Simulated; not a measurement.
C₂H₇OSi (SMILES C[Si](C)O) (doublet)

```xyz
11

C    -2.0923    0.0951    1.4801
C    -0.1536    2.3799    0.6319
O    -2.3612    1.6865   -1.0131
Si   -1.9476    1.7852    0.6177
H    -3.1165   -0.2937    1.4641
H    -1.7880    0.1823    2.5300
H    -1.4396   -0.6439    0.9953
H     0.4877    1.6675    0.0955
H    -0.0551    3.3554    0.1451
H     0.2199    2.4710    1.6580
H    -3.2710    1.4094   -1.1913
```

Geometry: B3LYP/6-31G*.

All numbers below come from isolated molecule in a Gaussian basis; Kohn-Sham density functional theory, functional PBE0.

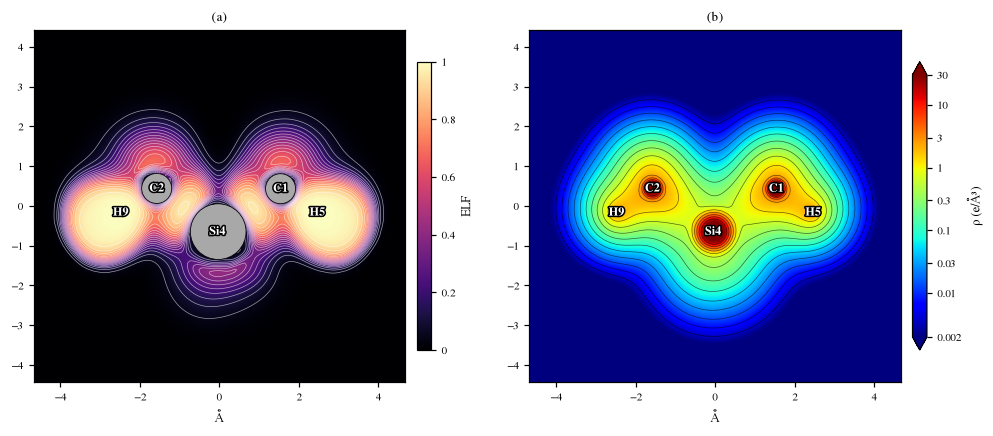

Figure 1. (a) electron localisation function; (b) electron density on the plane of atoms Si4, C1 and H5. Grey discs cover the atomic cores in the ELF map.

Q: Read the bonding off the picture.

A:
- Atoms in the plane: C, Si and H.
- C–Si (1.89 Å): the density is about 0.94 e/Å³ at the midpoint; the ELF peaks at about 0.95 between the atoms, as expected for a shared electron pair.
- C–H (1.09 Å): ρ is about 2 e/Å³ halfway; the ELF climbs to about 1 towards the hydrogen, as it does in any bond to H: a covalent bond by its length.

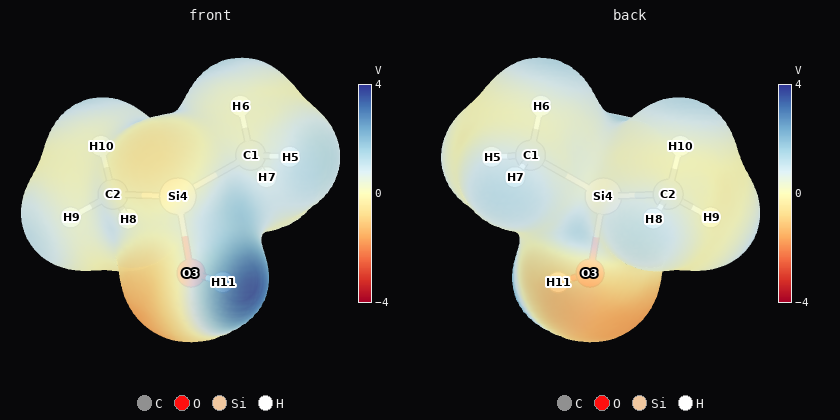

Figure 2. The molecular electrostatic potential painted on the density surface at 0.004 e/bohr³, seen from the front and from behind; red is negative and blue positive.

Q: Describe the electrostatic potential map.

A: The most negative region (about −1.6 V, or −37 kcal/mol for a unit charge) lies over O3, the most positive (about +3.4 V, or +78 kcal/mol for a unit charge) over H11. O3 is a likely acceptor of a hydrogen bond.

Q: What dipole moment does the calculation give?

A: Its dipole moment is 1.14 D.

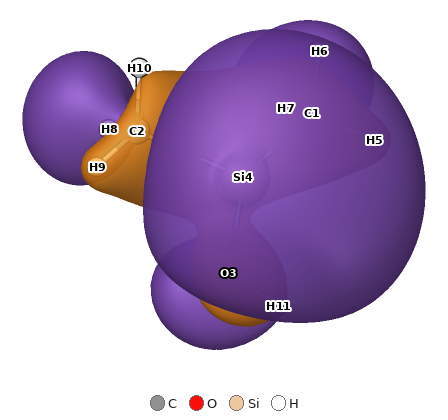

Figure 3. The LUMO (β) at ±0.04 Å⁻³ᐟ² (orange and purple are the two phases), seen at a tilt.

Q: Describe this orbital and give its energy.

A: Its weight (Hirshfeld) is mainly on Si4 (about 65 %), C1 (about 10 %), O3 (about 10 %) and C2 (about 5 %). Its energy is −1.66 eV.

Time and hardware: the run behind this (11 atoms in its input) took 8.7 s of wall time on 2 threads of Arm Neoverse V1. Launch command: `dft run input.yaml --threads 2 --pin off --max-ram 4350MiB --events-out events.jsonl --progress --plain --runs-dir runs`. The host was shared, so the time is rough. The program was a development build.
